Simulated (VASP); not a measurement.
**CoPdO2: structure and properties in VASP**

Aim: relax CoPdO2, then compute properties on the relaxed cell. The steps: magnetic order: ferromagnetic, magnetic order: antiferromagnetic, q = (0, 0, 1/2), magnetic order: antiferromagnetic, q = (1/2, 1/2, 1/2), magnetic order: antiferromagnetic, q = (1/2, 1/2, 0), the orders side by side, full relaxation (PBEsol + U), second relaxation, single point with fields (PBEsol + U), bands along the symmetry lines (PBEsol + U), density of states (PBEsol + U), bands along the symmetry lines (PBEsol + U + SOC), volume scan with PBEsol + U, fit for PBEsol + U and independent-particle dielectric function (PBEsol + U). The start is a computed cell from the Materials Project.

Program: VASP 6.6.1. Level of theory: PBEsol, DFT+U (Co d 3 eV), spin-polarised from a ferromagnetic start (one magnetic atom a cell); plane waves and PAW (Co, Pd, O), in the first sound run; inputs show where later runs differ. Results are calculated unless marked as measured.

### 1. Starting point

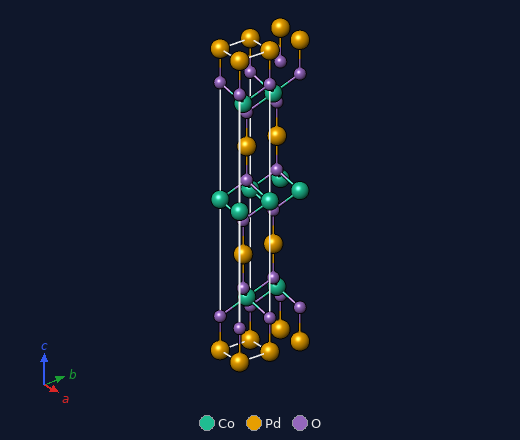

The cell as given, slightly off an axis (cobalt teal, palladium orange, oxygen purple). 1×2×1 cells are drawn. This picture shows the conventional cell, with its axes. Some periodic images of atoms are drawn too.

Structure file:

```
Co Pd O
1.0
     1.43169    2.47976    0.00000
    -1.43169    2.47976    0.00000
     0.00000   -1.65317    5.95777
Co Pd O
1 1 2
Cartesian
  0.0000 1.6532 2.9789
  0.0000 0.0000 0.0000
  0.0000 3.3063 3.9475
  0.0000 0.0000 2.0103
```

### 2. Magnetic order: ferromagnetic

The properties of a magnet depend on its order, so a few collinear patterns are compared first on the cell as listed, beginning with all moments parallel. PBEsol restores the gradient expansion of exchange and is tuned for the cells of solids. A Hubbard U penalises fractional filling of the localised shell, which semilocal functionals favour.

File INCAR:

```
SYSTEM = CoPdO2
PREC = Accurate
ENCUT = 520
EDIFF = 1E-06
NELM = 100
ISMEAR = 0
SIGMA = 0.05
LREAL = .FALSE.
ALGO = Normal
GGA = PS
NBANDS = 25
ISPIN = 2
MAGMOM = 2 0 0 0
LDAU = .TRUE.
LDAUTYPE = 2
LDAUL = 2 -1 -1
LDAUU = 3 0 0
LDAUJ = 0 0 0
LDAUPRINT = 1
LASPH = .TRUE.
LMAXMIX = 4
LORBIT = 11
LWAVE = .FALSE.
LCHARG = .FALSE.
KPAR = 8
ISIF = 2
```

File POSCAR:

```
CoPdO2
1.0
    1.4316899074      2.4797596602      0.0000000000
   -1.4316899074      2.4797596602      0.0000000000
    0.0000000000     -1.6531731068      5.9577715763
Co Pd O
1 1 2
Direct
    0.5000000000      0.5000000000      0.5000000000
    0.0000000000      0.0000000000      0.0000000000
    0.8875240000      0.8875240000      0.6625720000
    0.1124760000      0.1124760000      0.3374280000
```

File KPOINTS:

```
Automatic mesh
0
Gamma
9 9 9
0 0 0
```

PAW data sets: Co, Pd and O (PBE family, release 64).

On the command line:

```bash
mpirun -np 8 vasp_std
```

Output:

```text
[banner, memory and clock lines left out]
running    8 mpi-ranks, on    1 nodes
 distrk:  each k-point on    1 cores,    8 groups
 distr:  one band on    1 cores,    1 groups

 POSCAR found type information on POSCAR CoPdO
 POSCAR found :  3 types and       4 ions
|                                                                             |
|           W    W    AA    RRRRR   N    N  II  N    N   GGGG   !!!           |
|           W    W   A  A   R    R  NN   N  II  NN   N  G    G  !!!           |
|           W    W  A    A  R    R  N N  N  II  N N  N  G       !!!           |
|           W WW W  AAAAAA  RRRRR   N  N N  II  N  N N  G  GGG   !            |
|           WW  WW  A    A  R   R   N   NN  II  N   NN  G    G                |
|           W    W  A    A  R    R  N    N  II  N    N   GGGG   !!!           |
|                                                                             |
|     For optimal performance we recommend to set                             |
|       NCORE = 2 up to number-of-cores-per-socket                            |
|     NCORE specifies how many cores store one orbital (NPAR=cpu/NCORE).      |
|     This setting can greatly improve the performance of VASP for DFT.       |
|     The default, NCORE=1 might be grossly inefficient on modern             |
|     multi-core architectures or massively parallel machines. Do your        |
|     Unfortunately you need to use the default for GW and RPA                |
|     calculations (for HF NCORE is supported but not extensively tested      |
|     yet).                                                                   |
|                                                                             |

|                                                                             |
|               ----> ADVICE to this user running VASP <----                  |
|                                                                             |
|     You enforced a specific xc type in the INCAR file but a different       |
|     [... a line on the potential file left out ...]
|     I HOPE YOU KNOW WHAT YOU ARE DOING!                                     |
|                                                                             |

 LDA part: xc-table for (Slater+PW92), standard interpolation
 POSCAR, INCAR and KPOINTS ok, starting setup
 FFT: planning ... GRIDC
 FFT: planning ... GRID_SOFT
 FFT: planning ... GRID
 WAVECAR not read
 entering main loop
       N       E                     dE             d eps       ncg     rms          rms(c)
DAV:   1     0.244553632838E+03    0.24455E+03   -0.14708E+04  8516   0.136E+03
DAV:   2    -0.106473820359E+02   -0.25520E+03   -0.22876E+03  9025   0.332E+02
DAV:   3    -0.295285987238E+02   -0.18881E+02   -0.18323E+02 10156   0.102E+02
DAV:   4    -0.298137934604E+02   -0.28519E+00   -0.28472E+00 10042   0.126E+01
DAV:   5    -0.298200469604E+02   -0.62535E-02   -0.62529E-02 10762   0.186E+00    0.322E+01
DAV:   6    -0.437106922930E+02   -0.13891E+02   -0.16594E+02 10374   0.151E+02    0.704E+01
DAV:   7    -0.269407483120E+02    0.16770E+02   -0.28683E+01 11541   0.804E+01    0.222E+01
DAV:   8    -0.260251368063E+02    0.91561E+00   -0.12154E+01 11656   0.626E+01    0.170E+01
DAV:   9    -0.251200335676E+02    0.90510E+00   -0.97286E+00 12300   0.267E+01    0.114E+01
DAV:  10    -0.251332615061E+02   -0.13228E-01   -0.83707E-01 11863   0.106E+01    0.691E+00
DAV:  11    -0.251456137928E+02   -0.12352E-01   -0.21662E-01 11599   0.444E+00    0.512E+00
DAV:  12    -0.254347322332E+02   -0.28912E+00   -0.72015E-01 10650   0.966E+00    0.461E+00
DAV:  13    -0.254758272355E+02   -0.41095E-01   -0.33841E-02  9699   0.150E+00    0.441E+00
DAV:  14    -0.256474473095E+02   -0.17162E+00   -0.44135E-02 11182   0.428E+00    0.274E+00
DAV:  15    -0.257235799305E+02   -0.76133E-01   -0.29614E-02 12564   0.273E+00    0.192E+00
DAV:  16    -0.257649801112E+02   -0.41400E-01   -0.43778E-02 12192   0.485E+00    0.739E-01
DAV:  17    -0.257688862450E+02   -0.39061E-02   -0.11331E-02 11248   0.196E+00    0.466E-01
DAV:  18    -0.257681044027E+02    0.78184E-03   -0.25395E-03 12101   0.105E+00    0.423E-01
DAV:  19    -0.257684350064E+02   -0.33060E-03   -0.57345E-04 12530   0.477E-01    0.319E-01
DAV:  20    -0.257684119188E+02    0.23088E-04   -0.40629E-04 12915   0.428E-01    0.156E-01
DAV:  21    -0.257682845398E+02    0.12738E-03   -0.24256E-04 12767   0.271E-01    0.839E-02
DAV:  22    -0.257682843548E+02    0.18501E-06   -0.10755E-04 12458   0.158E-01    0.391E-02
DAV:  23    -0.257682897174E+02   -0.53626E-05   -0.26838E-05 12796   0.775E-02    0.265E-02
DAV:  24    -0.257682950809E+02   -0.53634E-05   -0.42165E-06  9614   0.382E-02    0.168E-02
DAV:  25    -0.257682978419E+02   -0.27611E-05   -0.22725E-06  6425   0.301E-02    0.845E-03
DAV:  26    -0.257682991178E+02   -0.12759E-05   -0.14357E-06  6087   0.203E-02    0.603E-03
DAV:  27    -0.257682993588E+02   -0.24104E-06   -0.77926E-07  5077   0.981E-03
   1 F= -.25768299E+02 E0= -.25766971E+02  d E =-.265631E-02  mag=     0.0034
```

Elapsed: 31 s, on 8 MPI ranks of AMD EPYC 9R45, shared host; peak memory 2.4 GiB.

Lines that name or quote the potential files are left out of all logs, and their timing lines are given in words.

From OUTCAR (step 2):

```text
ion  position               nearest neighbor table
   1  0.500  0.500  0.500-   3 1.92   4 1.92   4 1.92   4 1.92   3 1.92   3 1.92
   2  0.000  0.000  0.000-   3 2.01   4 2.01
   3  0.888  0.888  0.663-   1 1.92   1 1.92   1 1.92   2 2.01
   4  0.112  0.112  0.337-   1 1.92   1 1.92   1 1.92   2 2.01

  LATTYP: Found a trigonal (rhomboedric) cell.
 ALAT       =     6.1828814865
 COS(alpha) =     0.8927626487

 Subroutine GETGRP returns: Found 12 space group operations
 (whereof 12 operations were pure point group operations)

The static configuration has the point symmetry D_3d.

 Found     85 irreducible k-points:

   k-points           NKPTS =     85   k-points in BZ     NKDIM =     85   number of bands    NBANDS=     25

   dimension x,y,z NGX =    24 NGY =   24 NGZ =   48
   dimension x,y,z NGXF=    48 NGYF=   48 NGZF=   96

   ENCUT  =  520.0 eV  38.22 Ry    6.18 a.u.   5.32  5.32 11.50*2*pi/ulx,y,z

   NELECT =      31.0000    total number of electrons

 k-points in reciprocal lattice and weights: Automatic mesh
   0.00000000  0.00000000  0.00000000       0.001
   0.11111111  0.00000000 -0.00000000       0.008
   0.22222222 -0.00000000 -0.00000000       0.008
   0.33333333 -0.00000000 -0.00000000       0.008
   0.44444444 -0.00000000 -0.00000000       0.008
   0.11111111  0.11111111 -0.00000000       0.008
   0.22222222  0.11111111 -0.00000000       0.016
   0.33333333  0.11111111 -0.00000000       0.016
   0.44444444  0.11111111 -0.00000000       0.016
[...]
0.00000000  0.00000000  0.44444444       0.003
   0.11111111  0.00000000  0.44444444       0.008

atom =   1  type =  1  l = 2

 onsite density matrix

spin component  1

  0.7738 -0.0000  0.0000  0.2604 -0.0000
 -0.0000  0.5903 -0.0000 -0.0000  0.2604
  0.0000 -0.0000  0.9619 -0.0000 -0.0000
  0.2604 -0.0000 -0.0000  0.5903  0.0000
 -0.0000  0.2604 -0.0000  0.0000  0.7738

spin component  2

  0.7742 -0.0000  0.0000  0.2605 -0.0000
 -0.0000  0.5893 -0.0000 -0.0000  0.2605
  0.0000 -0.0000  0.9619 -0.0000 -0.0000
  0.2605 -0.0000 -0.0000  0.5893  0.0000
 -0.0000  0.2605 -0.0000  0.0000  0.7742

 occupancies and eigenvectors

  o =  0.4054  v =  0.0000  0.0000  0.0000  0.0000  0.0000  0.0000  0.8169 -0.0000  0.0000 -0.5768      0.0000  0.0000  0.0000  0.0000  0.0000  0.0000  0.0000  0.0000  0.0000  0.0000
  o =  0.4054  v =  0.0000  0.0000  0.0000  0.0000  0.0000  0.5768  0.0000 -0.0000 -0.8169  0.0000      0.0000  0.0000  0.0000  0.0000  0.0000  0.0000  0.0000  0.0000  0.0000  0.0000
  o =  0.4060  v =  0.0000 -0.8162  0.0000  0.0000  0.5778  0.0000  0.0000  0.0000  0.0000  0.0000      0.0000  0.0000  0.0000  0.0000  0.0000  0.0000  0.0000  0.0000  0.0000  0.0000
  o =  0.4060  v =  0.5778  0.0000 -0.0000 -0.8162  0.0000  0.0000  0.0000  0.0000  0.0000  0.0000      0.0000  0.0000  0.0000  0.0000  0.0000  0.0000  0.0000  0.0000  0.0000  0.0000
  o =  0.9581  v =  0.0000  0.0000  0.0000  0.0000  0.0000  0.0000 -0.5768 -0.0000  0.0000 -0.8169      0.0000  0.0000  0.0000  0.0000  0.0000  0.0000  0.0000  0.0000  0.0000  0.0000
  o =  0.9581  v =  0.0000  0.0000  0.0000  0.0000  0.0000 -0.8169  0.0000 -0.0000 -0.5768  0.0000      0.0000  0.0000  0.0000  0.0000  0.0000  0.0000  0.0000  0.0000  0.0000  0.0000
  o =  0.9582  v =  0.0000  0.5778  0.0000  0.0000  0.8162  0.0000  0.0000  0.0000  0.0000  0.0000      0.0000  0.0000  0.0000  0.0000  0.0000  0.0000  0.0000  0.0000  0.0000  0.0000
  o =  0.9582  v = -0.8162  0.0000 -0.0000 -0.5778  0.0000  0.0000  0.0000  0.0000  0.0000  0.0000      0.0000  0.0000  0.0000  0.0000  0.0000  0.0000  0.0000  0.0000  0.0000  0.0000
  o =  0.9619  v =  0.0000 -0.0000  1.0000  0.0000 -0.0000  0.0000  0.0000  0.0000  0.0000  0.0000      0.0000  0.0000  0.0000  0.0000  0.0000  0.0000  0.0000  0.0000  0.0000  0.0000
  o =  0.9619  v =  0.0000  0.0000  0.0000  0.0000  0.0000  0.0000 -0.0000  1.0000  0.0000 -0.0000      0.0000  0.0000  0.0000  0.0000  0.0000  0.0000  0.0000  0.0000  0.0000  0.0000

 average (electrostatic) potential at core
       1 -81.2457       2 -73.2876       3 -69.0005       4 -69.0005

 E-fermi :   7.3803

 spin component 1
 k-point     1 :       0.0000    0.0000    0.0000
  band No.  band energies     occupation
    ...
     12       4.8290      1.00000
     13       4.8290      1.00000
     14       5.3702      1.00000
     15       5.7336      1.00000
     16       5.7336      1.00000
     17       9.4803      0.00000
     18       9.4803      0.00000
     19      10.0464      0.00000
     20      13.5866      0.00000
     21      16.4543      0.00000
    ...

 k-point     2 :       0.1111    0.0000   -0.0000
  band No.  band energies     occupation
    ...
     12       5.0245      1.00000
     13       5.0954      1.00000
     14       5.4273      1.00000
     15       5.6249      1.00000
     16       5.8880      1.00000
     17       9.1813      0.00000
     18       9.3976      0.00000
     19      10.2528      0.00000
     20      14.1799      0.00000
     21      16.7975      0.00000
    ...

 k-point     3 :       0.2222   -0.0000   -0.0000
  band No.  band energies     occupation
    ...
     12       5.1320      1.00000
     13       5.4604      1.00000
     14       5.4919      1.00000
     15       5.6883      1.00000
     16       6.1395      1.00000
     17       8.7260      0.00000
     18       9.2360      0.00000
     19      10.5880      0.00000
     20      15.4884      0.00000
     21      17.6340      0.00000
    ...

 k-point     4 :       0.3333   -0.0000   -0.0000
  band No.  band energies     occupation
    ...
     12       5.1326      1.00000
     13       5.6801      1.00000
     14       6.1448      1.00000
     15       6.2103      1.00000
     16       6.2763      1.00000
     17       8.6173      0.00000
     18       9.1418      0.00000
     19      10.7305      0.00000
     20      16.8350      0.00000
     21      17.5025      0.00000
    ...

 k-point     5 :       0.4444   -0.0000   -0.0000
  band No.  band energies     occupation
    ...
     11       5.1138      1.00000
     12       5.2067      1.00000
     13       5.5779      1.00000
     14       5.9695      1.00000
     15       6.7385      1.00000
     16       7.6807      0.00000
     17       8.7289      0.00000
     18       9.1281      0.00000
     19      10.6644      0.00000
     20      15.6700      0.00000
    ...

 k-point     6 :       0.1111    0.1111   -0.0000
  band No.  band energies     occupation
    ...
     12       4.9282      1.00000
     13       5.2873      1.00000
     14       5.4387      1.00000
     15       5.7112      1.00000
     16       5.8466      1.00000
     17       9.1144      0.00000
     18       9.4260      0.00000
     19      10.3099      0.00000
     20      14.1383      0.00000
     21      16.8005      0.00000
    ...

  Total       -2.7574611     -2.7574611     -3.3289670      0.0000000     -0.0000000      0.0000000
  in kB     -104.4353620   -104.4353620   -126.0804287      0.0000000     -0.0000000      0.0000000
  external PRESSURE =    -111.6503842 kB  Pullay stress =       0.0000000 kB

  energy-cutoff  :      520.00
  volume of cell :       42.30
      direct lattice vectors                 reciprocal lattice vectors
     1.431689907  2.479759660  0.000000000     0.349237637  0.201632444  0.055949331
    -1.431689907  2.479759660  0.000000000    -0.349237637  0.201632444  0.055949331
     0.000000000 -1.653173107  5.957771576     0.000000000  0.000000000  0.167847993

 POSITION                                       TOTAL-FORCE (eV/Angst)
 -----------------------------------------------------------------------------------
      0.00000      1.65317      2.97889        -0.000000     -0.000000      0.000000
      0.00000      0.00000      0.00000         0.000000     -0.000000      0.000000
      0.00000      3.30635      3.94745         0.000000     -0.000000     -0.085596
      0.00000      0.00000      2.01032         0.000000      0.000000      0.085596
 -----------------------------------------------------------------------------------
    total drift:                               -0.000000      0.000000     -0.000000

  FREE ENERGIE OF THE ION-ELECTRON SYSTEM (eV)
  ---------------------------------------------------
  free  energy   TOTEN  =       -25.7682993588 eV

  energy  without entropy=      -25.7656430449  energy(sigma->0) =      -25.76697120

 total charge
# of ion       s       p       d       tot
------------------------------------------
    1        0.422   0.641   7.343   8.406
    2        0.458   0.452   8.418   9.329
    3        1.551   3.417   0.000   4.968
    4        1.551   3.417   0.000   4.968
--------------------------------------------------
tot          3.983   7.928  15.761  27.672

 magnetization (x)
# of ion       s       p       d       tot
------------------------------------------
    1        0.000   0.000   0.001   0.001
    2        0.000   0.000   0.002   0.003
    3        0.000  -0.000   0.000  -0.000
    4        0.000  -0.000   0.000  -0.000
--------------------------------------------------
tot          0.000  -0.000   0.004   0.004

[... 6 further parts left out ...]
```

The PAW data sets were made with PBE, which is usual practice but a small mismatch for other functionals. At this level the cell is under a tension of 11.2 GPa, so at these settings it is away from equilibrium.

Numbers from this step:

| Item | Value |
| --- | --- |
| SCF cycles | 27 |
| electrons | 31 |
| bands | 25 |
| irreducible k-points | 85 |
| symmetry operations | 12 |
| free energy (TOTEN) | -25.77 eV |
| energy at zero smearing | -25.77 eV |
| Fermi energy | 7.380 eV |
| pressure | -11.17 GPa |
| moment of the cell, from the last line of the log | 0 μB |
| metallic | yes |

Spin moment in the PAW sphere by atom:

```csv
atom,spin moment in the PAW sphere (μB)
Co1,0.0010
Pd2,0.0030
O3,0.0000
O4,0.0000
```

Force by atom:

```csv
atom,x (eV/Å),y (eV/Å),z (eV/Å),size
Co1,0.0000,0.0000,0.0000,0.0000
Pd2,0.0000,0.0000,0.0000,0.0000
O3,0.0000,0.0000,-0.0856,0.0856
O4,0.0000,0.0000,0.0856,0.0856
```

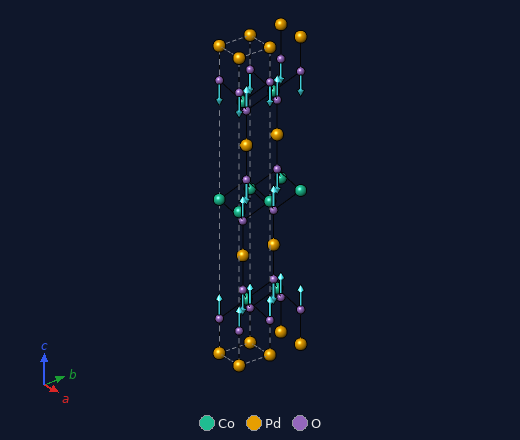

Force as arrows, the longest 0.0856 eV/Å. 1×2×1 conventional cells are drawn. Some periodic images of atoms are drawn too.

The moments fall under 0.1 μB, and the mesh shows no gap.

(Continued in part 2 of 11.)

[Lines on the potential files, build, host, timing and source positions are cut from VASP's logs without a mark.]

[Logs are printed without paths, hosts, clocks, repeated set-up lines and the standing remarks that a program may print on its own settings, such as how far it seeks lower states.]

[Hosts, paths, dates, database ids (printed as entryN), source tags and the programs' standing remarks are cut or masked in the printed files.]

[A measured line is paired with the nearest computed mode of its activity, which favours agreement.]

[In band tables of VASP the shares of atoms and orbitals are scaled to a sum of 1 inside the atoms' spheres.]
